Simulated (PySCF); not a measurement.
**C2H9N3Si2: density, localisation and related maps**

```xyz
16

N    -3.7252   -1.0020    0.1741
C    -2.5904   -1.1058    0.0535
C    -1.1758   -1.1696   -0.0801
Si   -0.3938    0.4538    0.5755
N    -1.1543    1.7070   -0.3256
N     1.2774    0.5202    0.1427
Si    2.6165   -0.3549    0.8022
H    -0.8011   -2.0250    0.4806
H    -0.9258   -1.3107   -1.1317
H    -0.5323    0.4815    2.0378
H    -0.8740    2.6615   -0.1687
H    -2.1546    1.6598   -0.4378
H     1.5095    1.2601   -0.4976
H     2.9401    0.1257    2.1500
H     2.2468   -1.7697    0.8661
H     3.7294   -0.1233   -0.1174
```

Geometry: GFN2-xTB.

The calculation used CAM-B3LYP/def2-SVPD, SCF density, gas phase in PySCF.

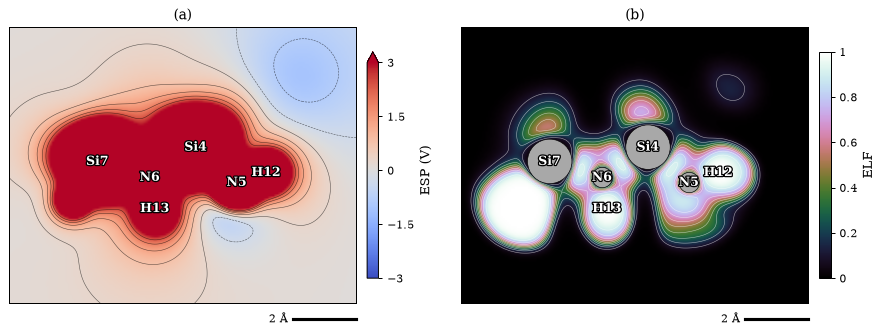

Figure 1. (a) electrostatic potential; (b) ELF on the plane of atoms Si4, N6 and Si7. Grey discs cover the atomic cores in the ELF map.

Read the bonding off the picture.

Answer. Atoms in the plane: Si, N and H.
Si–N (1.72 Å): the ELF peaks at about 0.90 between the atoms (a shared but strongly polarised pair).
N–H (1.01 Å): the ELF climbs to about 1 towards the hydrogen, as it does in any bond to H (an ordinary covalent bond to hydrogen).
The ELF also peaks beside N5, away from the bonds: lone-pair regions.
In this plane, outside the dense part of the molecule, the potential is most negative (−1.0 V) near N1, which lies off the plane.

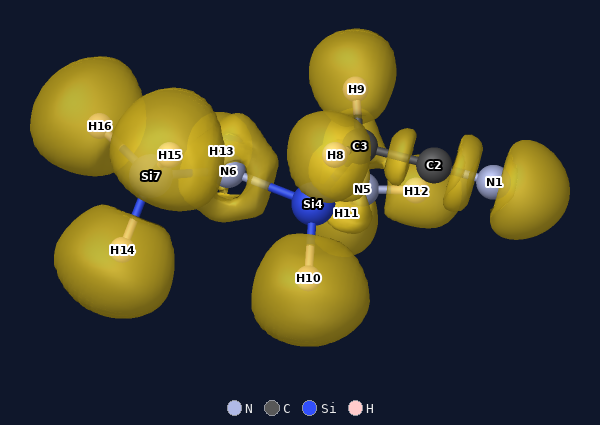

Figure 2. Isosurface of the electron localisation function at 0.8 (yellow), seen from one side. Core shells and regions of very low density are left out.

Identify the bonds, lone pairs and shells in this picture.

Answer. The ELF exceeds this value in one region between bonded C–C atoms (shared pairs), one region between bonded C–N atoms (shared pairs), one region between bonded C–Si atoms (shared pairs), six regions around hydrogen nuclei, one lobe on N, pointing away from the bonds (lone pairs) and two joined regions spread over several atoms (H, N), in which their bonds and any lone pairs are merged. Along the contacts the grid gives the following. C–N (1.15 Å): the ELF peaks at about 0.90 between the atoms (a short, multiple covalent bond). C–C (1.42 Å): the ELF peaks at about 0.95 between the atoms (localised, covalent bonding).

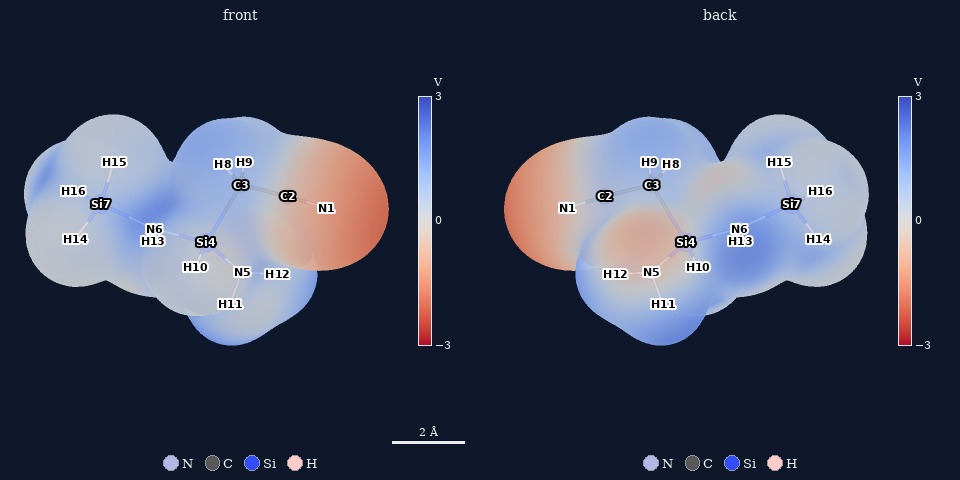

Figure 3. The molecular electrostatic potential painted on the density surface at 0.002 e/bohr³, seen from the front and from behind; red is negative and blue positive.

Describe the electrostatic potential map.

Answer. The most negative region (about −1.9 V, or −44 kcal/mol for a unit charge) lies over N1, the most positive (about +2.0 V, or +46 kcal/mol for a unit charge) over Si4, H11 and H13. N1 is a likely acceptor of a hydrogen bond.

How polar is the molecule by this calculation?

Answer. Its dipole moment is 4.11 D.

Run time: the TDDFT CAM-B3LYP/def2-SVPD run behind this (16 atoms in its input) took 1.9 min (wall time) on one thread of Arm Neoverse N1, with a peak memory of 1 GiB. The host was shared, so the time is rough.
